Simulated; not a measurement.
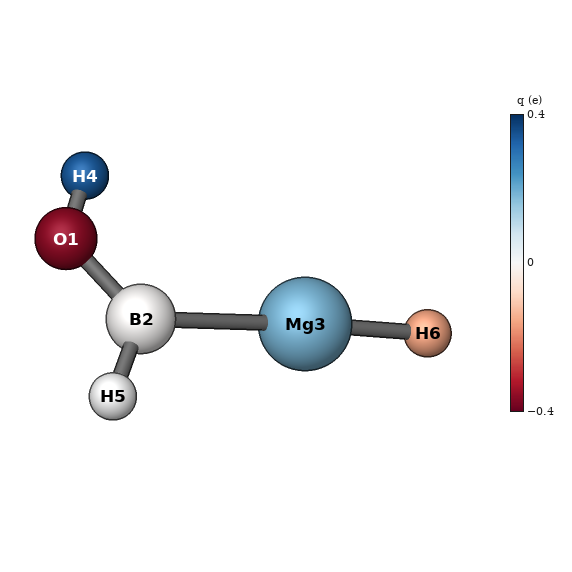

Atoms are coloured by their Mulliken charges. The geometry was computed by an optimisation with PBE0-D4/def2-TZVP. No frequency run is at hand to confirm it as a minimum. Method: RKS PBE0-D4/def2-TZVP.

Which atom carries the highest charge (most positive or least negative)?

Answer. H4 (0.34 e).

And the lowest?

Answer. O1 (−0.36 e).

Give the Mulliken charges atom by atom.

```tsv
atom	value (e)
O1	−0.36
B2	−0.01
Mg3	0.18
H4	0.34
H5	0.00
H6	−0.16
```

Mulliken values depend strongly on the basis set and can even reverse the polarity of a bond.

Run time: the PBE0-D4/def2-TZVP run behind this (6 atoms in its input) took 11 s (wall time) on 2 threads of Arm Neoverse V2. The host was shared, so the time is rough. The program was a development build.
